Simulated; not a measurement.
## Single-point calculation, with input and output: Si$_{18}$N$_{23}$ (charge +3)

- system: Si$_{18}$N$_{23}$ (defect cell, 41 atoms in the cell, total charge +3)
- method: DFT, HSE06, PAW, plane waves (unnamed code)

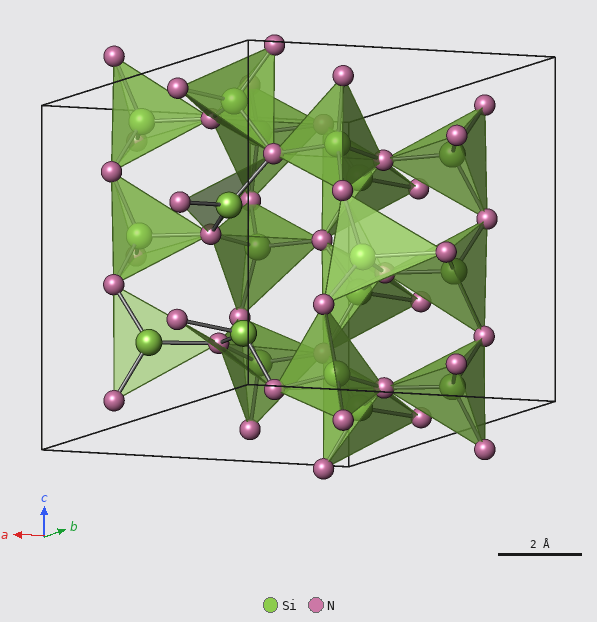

**Figure 1.** The structure (polyhedral view of the cell of the calculation, seen at an oblique angle; polyhedra are completed across the faces of the cell). An atom can appear more than once, as a periodic image.

Results in brief

| quantity | value |
| --- | --- |
| outcome | converged |
| electrons treated | 184 |
| free energy | −20349.3078 eV |
| Fermi energy | 7.716 eV |
| largest force (length of the vector) | 0.771 eV/Å |
| hardware | 1 × NVIDIA H100 80GB HBM3, 4 threads of AMD EPYC, 65 GiB of memory available, shared host |
| wall time | 11 s (CPU time 14 s) |
| peak memory | 1.6 GiB |

Notes

The cell is charged and computed with a neutralising background, so its energy and pressure depend on the cell and aren't those of a real crystal. The k-point mesh is coarse for a cell of this size, so the results may not be converged.

Input file
```yaml
crystal:
  lattice:
    - [7.624715, 0.000000, 0.000000]
    - [-3.812357, 6.603197, 0.000000]
    - [0.000000, 0.000000, 8.731299]
  atoms:
    - { symbol: Si, position: [0.174637, 0.762584, 0.079235] }
    - { symbol: Si, position: [0.159485, 0.746841, 0.418503] }
    - { symbol: Si, position: [0.176758, 0.764666, 0.753811] }
    - { symbol: Si, position: [0.233911, 0.400322, 0.083777] }
    - { symbol: Si, position: [0.235379, 0.399125, 0.420355] }
    - { symbol: Si, position: [0.232332, 0.397558, 0.752276] }
    - { symbol: Si, position: [0.590372, 0.820396, 0.085054] }
    - { symbol: Si, position: [0.544874, 0.877732, 0.416334] }
    - { symbol: Si, position: [0.589501, 0.822493, 0.752357] }
    - { symbol: Si, position: [0.880425, 0.340774, 0.253174] }
    - { symbol: Si, position: [0.834687, 0.226528, 0.586411] }
    - { symbol: Si, position: [0.825754, 0.225564, 0.919062] }
    - { symbol: Si, position: [0.756484, 0.615109, 0.233678] }
    - { symbol: Si, position: [0.774898, 0.571701, 0.613124] }
    - { symbol: Si, position: [0.765740, 0.583425, 0.913446] }
    - { symbol: Si, position: [0.407359, 0.172105, 0.248767] }
    - { symbol: Si, position: [0.407422, 0.164419, 0.586928] }
    - { symbol: Si, position: [0.407749, 0.168383, 0.918006] }
    - { symbol: N, position: [0.328920, 0.660045, 0.087590] }
    - { symbol: N, position: [0.322939, 0.655474, 0.422934] }
    - { symbol: N, position: [0.330052, 0.658286, 0.749003] }
    - { symbol: N, position: [0.663448, 0.356075, 0.258407] }
    - { symbol: N, position: [0.668433, 0.324930, 0.580711] }
    - { symbol: N, position: [0.667702, 0.327028, 0.916182] }
    - { symbol: N, position: [0.338139, 0.024372, 0.087218] }
    - { symbol: N, position: [0.363417, 0.012368, 0.413493] }
    - { symbol: N, position: [0.336399, 0.023953, 0.751380] }
    - { symbol: N, position: [0.972376, 0.309092, 0.085447] }
    - { symbol: N, position: [0.976887, 0.314388, 0.421058] }
    - { symbol: N, position: [0.972066, 0.296244, 0.752567] }
    - { symbol: N, position: [0.684650, 0.658550, 0.065909] }
    - { symbol: N, position: [0.688178, 0.658941, 0.750147] }
    - { symbol: N, position: [0.694421, 0.911300, 0.264552] }
    - { symbol: N, position: [0.670512, 0.966933, 0.585590] }
    - { symbol: N, position: [0.667287, 0.965310, 0.919468] }
    - { symbol: N, position: [0.012517, 0.674356, 0.250082] }
    - { symbol: N, position: [0.025442, 0.707439, 0.583969] }
    - { symbol: N, position: [0.027497, 0.699728, 0.916027] }
    - { symbol: N, position: [0.298065, 0.321902, 0.253723] }
    - { symbol: N, position: [0.300933, 0.317851, 0.582811] }
    - { symbol: N, position: [0.296620, 0.318781, 0.918985] }
  symmetry: { detect: false }
kpoints:
  mp_grid: { grid: [1, 1, 1], shift: [0.25, 0.25, 0.25] }
hamiltonian:
  xc: hse06
total_charge: 3
scf:
  occupations: { method: fermi_dirac, width: 0.01 }
output:
  forces: true
  eigenvalues: true
  populations: true
  charged_corrections: { epsilon: 8 }
  eigenstates: { kpoints: [[0.25, 0.25, 0.25]], e_range: [-6.0, 6.0], localisation: true }
```

Run as:
```bash
dft run in.yaml --threads 4 --pin off --max-ram 61750MiB --runs-dir r --events-out ev --progress --plain --backend cuda --devices 0, --max-vram 37GiB
```

What the program printed
```
Pseudopotentials: kind: paw
Functional definition: HSE06
  parameter a = 0.25
  parameter omega = 0.11/bohr
  exchange = pbe_x - a*pbe_x_sr(omega) + a*exact_x_sr(omega)
  correlation = pbe_c
Crystal: 41 atoms, lattice volume = 439.599 Å³
Basis set: ecut = 420 eV, 8663 PW (Γ), exchange–correlation on 108×108×120 points (8 copies of the dense FFT grid, shifted against one another)
Bands: 133, of which v1, the nominal top of the filled ones, is band 92 counted from 1 (91 counted from 0)
Symmetry: 1 space group operations
k-points: 1
Non-local potential: Si, projectors of the file, l = 0: 2, l = 1: 2, l = 2: 2
Non-local potential: N, projectors of the file, l = 0: 2, l = 1: 2, l = 2: 1
PAW form: soft (Blöchl's): semilocal exchange-correlation on the pseudo side does not see the compensation charge
PAW frozen core: Si, regenerated for the run's functional, and the local potential with it (the file was generated under x = pbe(κ = 0.804, μ = 0.2195149727645171), c = pbe(β = 0.06672455060314922))
PAW frozen core: N, regenerated for the run's functional, and the local potential with it (the file was generated under x = pbe(κ = 0.804, μ = 0.2195149727645171), c = pbe(β = 0.06672455060314922))
PAW one-centre angular grid: Si, 110 points (default); XC on 64 Gauss nodes
PAW one-centre angular grid: N, 110 points (default); XC on 64 Gauss nodes
Initial density: superposition of atomic densities (neutral atoms scaled as one to the charged cell's electrons: chi_scale 0, normalization atom), corrected by the library's trained network
Initial wavefunctions: pseudopotential atomic-orbital guess
Functional: x = pbe(κ = 0.804, μ = 0.2195149727645171), c = pbe(β = 0.06672455060314922), warm-up for x = pbe(κ = 0.804, μ = 0.2195149727645171) + 0.25 (exact − pbe) at short range (hse, ω = 0.20786987370883472 Å⁻¹), c = pbe(β = 0.06672455060314922); HSE06 as pw.x's `hse` composes it (authors' and Libxc's form: `xc: wpbeh`)
SCF iter   1: F=—  HF=-20341.977069 eV  |F-HF|=—  |Δ(HF+E_count)|=         —  Δρ=2.61e-2  dr2=6.39e0  ethr=1.77e-3  ⟨swp⟩=12.0  Hψ=735  notcnv=0
preconditioner: auto → none  [insulator: Δε(μ)=2.422 eV  Ē_g=14.084 eV  σ=0.010 eV  W_gap=1.00  n_scr=96 (ndim 8)  ℏωp=24.0 eV  f_vac=0.037  D(μ)=0.00/eV (n_scr^D=0)]
SCF iter   2: F=—  HF=-20340.797590 eV  |F-HF|=—  |Δ(HF+E_count)|=    1.18e0  Δρ=2.03e-2  dr2=5.12e0  ethr=1.77e-3  ⟨swp⟩=7.0  Hψ=468  notcnv=0
SCF iter   3: F=—  HF=-20340.231082 eV  |F-HF|=—  |Δ(HF+E_count)|=   5.67e-1  Δρ=7.92e-3  dr2=6.61e-1  ethr=1.77e-3  ⟨swp⟩=8.0  Hψ=408  notcnv=0  defer=1
SCF iter   4: F=—  HF=-20340.095238 eV  |F-HF|=—  |Δ(HF+E_count)|=   1.36e-1  Δρ=4.17e-3  dr2=1.37e-1  ethr=3.59e-4  ⟨swp⟩=6.0  Hψ=327  notcnv=0
SCF iter   5: F=—  HF=-20340.074484 eV  |F-HF|=—  |Δ(HF+E_count)|=   2.08e-2  Δρ=1.68e-3  dr2=3.17e-2  ethr=7.46e-5  ⟨swp⟩=8.0  Hψ=417  notcnv=0
SCF iter   6: F=—  HF=-20340.070460 eV  |F-HF|=—  |Δ(HF+E_count)|=   4.02e-3  Δρ=1.06e-3  dr2=1.30e-2  ethr=1.72e-5  ⟨swp⟩=7.0  Hψ=343  notcnv=0
SCF iter   7: F=—  HF=-20340.067843 eV  |F-HF|=—  |Δ(HF+E_count)|=   2.62e-3  Δρ=3.82e-4  dr2=1.41e-3  ethr=7.08e-6  ⟨swp⟩=8.0  Hψ=347  notcnv=0  defer=1
iter 8 solved again at ethr=4.25e-8 eV; its pass at ethr=7.68e-7 eV (dr2=7.82e-5 eV) is discarded
SCF iter   8: F=-20340.067531 eV  HF=-20340.067569 eV  |F-HF|=3.87e-5  |Δ(HF+E_count)|=   2.73e-4  Δρ=1.40e-4  dr2=8.01e-5  ethr=4.25e-8  ⟨swp⟩=3.0  Hψ=532  notcnv=0
SCF 1 stopped early in 8 iterations: F = -20340.067531 eV  dr2 = 8.01e-5
  greatest PAW one-centre occupation: 0.803 electrons in one spin orbital (limit 2), on the N atom at site 32 (counted from 0), in its partial waves of l = 0
Initial density: handed on by an earlier stage of this run
Initial wavefunctions: those handed on with the density
Functional: x = pbe(κ = 0.804, μ = 0.2195149727645171) + 0.25 (exact − pbe) at short range (hse, ω = 0.20786987370883472 Å⁻¹), c = pbe(β = 0.06672455060314922); HSE06 as pw.x's `hse` composes it (authors' and Libxc's form: `xc: wpbeh`)
Exchange kernel: α = 0.2500, screened, ω = 0.2079 Å⁻¹, Wigner–Seitz truncation, v(0) = 745.9571 eV·Å³, q-mesh 1×1×1, nearest image of the exchange supercell L = 7.62 Å, pair-density grid 36×36×45, without the augmentation charges, whose exchange is taken in its separable form (sized by the pseudopotential files, 45×45×60 at the most)
Frozen-core exchange: fock
SCF iter   1: F=—  HF=-20349.314372 eV  |F-HF|=—  |Δ(HF+E_count)|=         —  Δρ=7.06e-3  dr2=2.04e-1  ethr=4.36e-7  ⟨swp⟩=12.0  Hψ=824  notcnv=0
preconditioner: auto → none  [insulator: Δε(μ)=2.227 eV  Ē_g=15.958 eV  σ=0.010 eV  W_gap=1.00  n_scr=96 (ndim 8)  ℏωp=24.0 eV  f_vac=0.042  D(μ)=0.00/eV (n_scr^D=0)]
SCF iter   2: F=—  HF=-20349.247244 eV  |F-HF|=—  |Δ(HF+E_count)|=   6.71e-2  Δρ=3.21e-3  dr2=3.53e-2  ethr=4.36e-7  ⟨swp⟩=6.0  Hψ=587  notcnv=0
SCF iter   3: F=—  HF=-20349.316430 eV  |F-HF|=—  |Δ(HF+E_count)|=   6.92e-2  Δρ=2.39e-3  dr2=3.76e-2  ethr=4.36e-7  ⟨swp⟩=6.0  Hψ=585  notcnv=0
SCF iter   4: F=—  HF=-20349.311118 eV  |F-HF|=—  |Δ(HF+E_count)|=   5.31e-3  Δρ=1.56e-3  dr2=1.78e-2  ethr=4.36e-7  ⟨swp⟩=6.0  Hψ=559  notcnv=0
SCF iter   5: F=—  HF=-20349.307401 eV  |F-HF|=—  |Δ(HF+E_count)|=   3.72e-3  Δρ=3.99e-4  dr2=1.25e-3  ethr=4.36e-7  ⟨swp⟩=5.0  Hψ=439  notcnv=0
SCF iter   6: F=—  HF=-20349.308519 eV  |F-HF|=—  |Δ(HF+E_count)|=   1.12e-3  Δρ=2.12e-4  dr2=2.97e-4  ethr=4.36e-7  ⟨swp⟩=6.0  Hψ=374  notcnv=0
SCF iter   7: F=—  HF=-20349.308457 eV  |F-HF|=—  |Δ(HF+E_count)|=   6.18e-5  Δρ=2.97e-5  dr2=4.56e-5  ethr=1.35e-7  ⟨swp⟩=3.0  Hψ=238  notcnv=0
SCF iter   8: F=—  HF=-20349.308597 eV  |F-HF|=—  |Δ(HF+E_count)|=   1.40e-4  Δρ=1.28e-4  dr2=1.11e-4  ethr=4.02e-9  ⟨swp⟩=6.0  Hψ=399  notcnv=0
SCF iter   9: F=-20349.308553 eV  HF=-20349.308578 eV  |F-HF|=2.48e-5  |Δ(HF+E_count)|=   1.90e-5  Δρ=6.60e-5  dr2=2.83e-5  ethr=4.02e-9  ⟨swp⟩=7.0  Hψ=311  notcnv=0
SCF 2 stopped early in 9 iterations: F = -20349.308553 eV  dr2 = 2.83e-5
  Residual-converged pass: ⟨swp⟩=3.0  Hψ=317  notcnv=0  max |occ|·‖R‖ = 6.3e-6 eV (tolerance 6.7e-6 eV)  dr2=2.82e-5  dr2_onsite=5.97e-7  max |Δocc| = 0.0e0
  greatest PAW one-centre occupation: 0.804 electrons in one spin orbital (limit 2), on the N atom at site 30 (counted from 0), in its partial waves of l = 0
hybrid outer 1: dexx = +7.816e-2 eV, tail = 8.97e-5 eV
SCF iter   1: F=—  HF=-20349.307752 eV  |F-HF|=—  |Δ(HF+E_count)|=         —  Δρ=1.99e-5  dr2=1.76e-6  ethr=2.44e-7  ⟨swp⟩=7.0  Hψ=316  notcnv=0
preconditioner: auto → none  [insulator: Δε(μ)=2.030 eV  Ē_g=15.942 eV  σ=0.010 eV  W_gap=1.00  n_scr=96 (ndim 8)  ℏωp=24.0 eV  f_vac=0.043  D(μ)=0.00/eV (n_scr^D=0)]
SCF iter   2: F=—  HF=-20349.307755 eV  |F-HF|=—  |Δ(HF+E_count)|=   3.53e-6  Δρ=1.99e-5  dr2=2.22e-6  ethr=4.76e-10  ⟨swp⟩=8.0  Hψ=390  notcnv=0
SCF iter   3: F=—  HF=-20349.307755 eV  |F-HF|=—  |Δ(HF+E_count)|=   1.94e-7  Δρ=1.03e-5  dr2=5.18e-7  ethr=4.76e-10  ⟨swp⟩=6.0  Hψ=301  notcnv=0  defer=3
SCF iter   4: F=—  HF=-20349.307755 eV  |F-HF|=—  |Δ(HF+E_count)|=   1.24e-7  Δρ=4.99e-6  dr2=4.60e-8  ethr=2.55e-10  ⟨swp⟩=5.0  Hψ=243  notcnv=0  defer=3
SCF iter   5: F=-20349.307755 eV  HF=-20349.307755 eV  |F-HF|=7.22e-9  |Δ(HF+E_count)|=   4.51e-9  Δρ=1.23e-6  dr2=8.54e-9  ethr=2.45e-11  ⟨swp⟩=7.0  Hψ=372  notcnv=0  defer=3
SCF 3 converged in 5 iterations: F = -20349.307755 eV  dr2 = 8.54e-9
  Residual-converged pass: ⟨swp⟩=3.0  Hψ=262  notcnv=0  max |occ|·‖R‖ = 1.7e-6 eV (tolerance 2.0e-6 eV)  dr2=8.71e-9  dr2_onsite=2.74e-10  max |Δocc| = 0.0e0
```

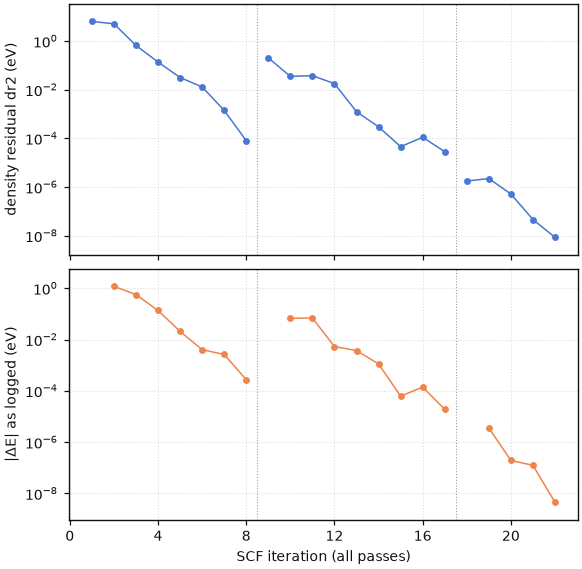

**Figure 2.** Convergence of the self-consistent field: density residual dr2 and size of the energy change against the SCF iteration. The run starts with a semilocal functional; after that each stretch between dotted lines is one SCF of the hybrid functional between two exact rebuilds of the exchange operator by the outer loop. Early passes are stopped at a loose threshold. The passes take 8, 9 and 5 iterations.

```
hybrid outer 2: dexx = +3.356e-6 eV, tail = 2.18e-8 eV, Δε = 1.44e-3 eV (about 2.49e-5 eV left of the loop's levels), ΔF = 6.02e-3 eV/Å (tail 2.64e-4)
NSCF: frozen V_eff on 1 k-points
hybrid SCF converged: 2 outer / 14 inner (+8 warm-up), last move |dexx| = 3.36e-6 eV, tail = 2.18e-8 eV
Stability not checked: this state was not tested for a lower state beside it, because the functional holds exact exchange (a hybrid, or Hartree-Fock), whose exchange loop this test does not read (fock_operator; see scf.lower_state_search)
Free energy (F): -20349.307755 eV
Harris-Foulkes:  -20349.307755 eV  (|F-HF|=7.22e-9)
Internal energy: -20349.307755 eV  (E = F + TS)
E sigma→0 (E₀):  -20349.307755 eV
Fermi energy:    7.716160 eV
--- Per-component energies (eV) ---
  E_band       = -151.170082
  E_kinetic    = 3871.610817
  E_local      = -6623.468379  (includes V_loc(G=0)·N_el)
  E_nonlocal   = 1443.777462
  E_hartree    = 2272.465320
  E_xc         = -1930.500909
  E_vxc        = -2100.539101  (∫ρ·V_xc dr)
  E_exx        = -426.452933  (= α·E_x^exact, valence–valence)
  E_paw        = -12206.302065  (= ΣΔE_a)
  E_vpaw       = -434.580940  (= ΣTr[D̂ρ^β])
  E_aug_tail   = 0.002365  (compensation charges beyond the density's cutoff)
  E_ewald      = -6748.865962
  E_core_change = -1.573467  (= ΣΔE_core)
  E_smearing   = -0.000000  (= −TS)
  E_closure    = -0.000003  (closes the sum)
  E_deformation_potential = 48.113515  (in the stress; not in F)
  Σ components = -20349.307755   (vs F -20349.307755, Δ=0.00e0)
--- Forces (eV/Å), atoms counted from 1 ---
  atom   1  Si     0.11291181     0.06516882    -0.09076843
  atom   2  Si     0.13580660     0.04546768     0.04282002
  atom   3  Si     0.11361690     0.07201421     0.07335957
  atom   4  Si    -0.03953564     0.02948779    -0.06763332
  atom   5  Si    -0.05549215    -0.04511194     0.00700558
  atom   6  Si    -0.05116621     0.03968344     0.06342803
  atom   7  Si     0.09751755    -0.18816172    -0.10590155
  atom   8  Si     0.03508624    -0.11263742     0.06449575
  atom   9  Si    -0.05901568    -0.05793318     0.02500962
  atom  10  Si     0.07762570     0.05314478    -0.03468140
  atom  11  Si     0.01939345    -0.06952360     0.04996859
  atom  12  Si    -0.03068331    -0.06009905    -0.00575279
  atom  13  Si     0.16670608    -0.07252278    -0.74934182
  atom  14  Si     0.24352953    -0.13409135     0.53025977
  atom  15  Si    -0.05641607     0.03827506     0.12209803
  atom  16  Si    -0.10211312    -0.01154348    -0.08840061
  atom  17  Si    -0.02790944     0.03301287     0.10358870
  atom  18  Si    -0.04723342     0.04270528    -0.00007538
  atom  19  N     -0.02110848     0.04743979     0.02872212
  atom  20  N     -0.08391863     0.15934003    -0.04524421
  atom  21  N     -0.01673991     0.03854327    -0.01434514
  atom  22  N      0.04265116     0.20778913     0.08622102
  atom  23  N     -0.07493531     0.28953234    -0.00733315
  atom  24  N      0.00667735     0.04270605    -0.00127987
  atom  25  N     -0.06750814     0.03870869     0.06327413
  atom  26  N      0.00224621    -0.02996359    -0.01976369
  atom  27  N     -0.05480965     0.02219692    -0.06060656
  atom  28  N     -0.09519569     0.03609605     0.15074205
  atom  29  N     -0.09286514     0.01964983    -0.11262287
  atom  30  N     -0.04731924    -0.05640906    -0.05669390
  atom  31  N      0.18421808    -0.02594157     0.19997475
  atom  32  N      0.26159126    -0.08942608    -0.21586329
  atom  33  N     -0.18419724    -0.29168110     0.14839813
  atom  34  N     -0.07326675     0.01521259    -0.10316238
  atom  35  N      0.03526790     0.00183805     0.02424724
  atom  36  N     -0.11639365     0.01255276     0.14022482
  atom  37  N     -0.15983428    -0.11579911    -0.12279404
  atom  38  N      0.05215178     0.00098945    -0.01048725
  atom  39  N      0.00613965    -0.00104210     0.06073464
  atom  40  N     -0.00332562    -0.00551818    -0.07350192
  atom  41  N     -0.03204375     0.01582455     0.00162108
  max |Σ_I F_I| component: 1.11e-4 eV/Å
--- Charged-cell corrections in eV (Makov–Payne, q = +3.000 e, ε = 8.000) ---
  F (periodic)     = -20349.307755  (uncorrected; the corrections below are reported, never added to it)
  E_corr1          = +3.001837  (monopole, q²α_M/2εL)
  F Makov-Payne    = -20346.305918  (F + E_corr1; no measured alignment; for a localised charge, not one spread in a band: unchecked)
--- Band table (eV) ---
  k-point 0: bands = ["-12.4044", "-12.0971", "-11.6958", "-11.3912", "-11.2274", "-10.7991", "-10.7104", "-10.5203", "-10.2173", "-10.0337", "-9.8825", "-9.7962", "-9.6676", "-9.5976", "-9.3441", "-9.2110", "-9.1764", "-9.0328", "-8.8312", "-8.6776", "-8.5855", "-8.5412", "-8.3118", "-3.3473", "-2.7316", "-2.5321", "-2.4520", "-2.2673", "-2.0947", "-1.7903", "-1.7169", "-1.5567", "-1.4521", "-1.1590", "-0.9439", "-0.4933", "-0.3297", "-0.1515", "-0.0846", "0.0837", "0.2884", "0.4417", "0.6021", "0.7783", "0.8496", "1.0496", "1.1787", "1.2856", "1.5473", "1.6267", "1.7663", "1.8221", "1.9263", "2.0154", "2.1228", "2.1635", "2.2392", "2.3525", "2.4572", "2.5071", "2.6572", "2.7857", "2.8664", "3.0325", "3.0626", "3.2127", "3.3512", "3.5091", "3.5889", "3.7023", "3.8557", "3.9533", "4.1131", "4.3086", "4.4797", "4.6595", "4.7510", "4.8758", "5.0504", "5.1594", "5.3582", "5.3926", "5.5959", "5.7203", "5.7524", "5.7693", "5.8876", "5.9929", "6.1641", "6.3941", "6.4623", "6.7013", "8.7310", "11.0764", "12.6241", "12.8967", "13.1613", "13.2934", "13.5320", "13.7394", "13.8921", "14.0096", "14.1717", "14.2467", "14.3407", "14.5123", "14.6217", "14.7418", "14.8566", "14.9436", "15.1097", "15.1796", "15.3256", "15.4847", "15.5741", "15.6786", "15.7772", "15.9491", "16.0856", "16.1449", "16.2264", "16.3333", "16.5189", "16.5876", "16.6203", "16.7121", "16.9021", "17.1270", "17.1858", "17.3329", "17.4810", "17.5771", "17.6502"]
--- Löwdin populations: 41 sites ---
  site symbol       q [e]
     0     Si      2.4855
     1     Si      2.4812
     2     Si      2.4673
     3     Si      2.4643
     4     Si      2.4673
     5     Si      2.4632
     6     Si      2.4701
     7     Si      2.5347
     8     Si      2.4435
     9     Si      2.4789
    10     Si      2.4606
    11     Si      2.4586
    12     Si      2.5561
    13     Si      2.4725
    14     Si      2.4704
    15     Si      2.4782
    16     Si      2.4665
    17     Si      2.4575
    18      N      5.9696
    19      N      5.9750
    20      N      5.9637
    21      N      5.8969
    22      N      5.9281
    23      N      5.9866
    24      N      5.9559
    25      N      5.8873
    26      N      5.9672
    27      N      5.9421
    28      N      5.9560
    29      N      5.9716
    30      N      5.9717
    31      N      5.9485
    32      N      5.8490
    33      N      5.9586
    34      N      5.9668
    35      N      5.8903
    36      N      5.9369
    37      N      5.9663
    38      N      5.9640
    39      N      5.9572
    40      N      5.9606
  spilling = 0.014422 (of n_electrons = 184.000000)
```

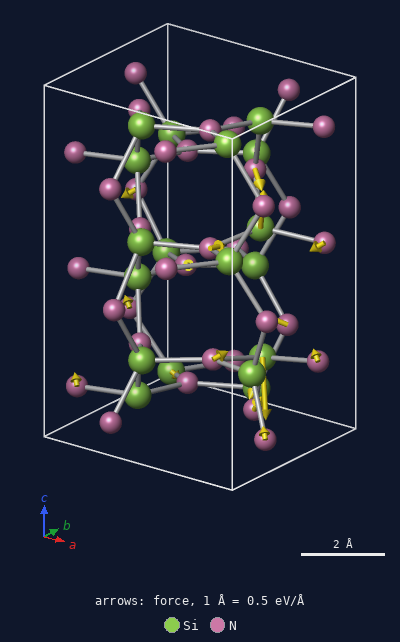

**Figure 3.** Forces on the atoms as yellow arrows (ball-and-stick view of the cell of the calculation, seen slightly off an axis); the smallest are left out. The largest act on Si13 (0.77 eV/Å); Si14 (0.60 eV/Å); N33 (0.38 eV/Å); N32 (0.35 eV/Å), among others. Atoms are counted from 1 in the order of the input and aren't labelled in the picture. 
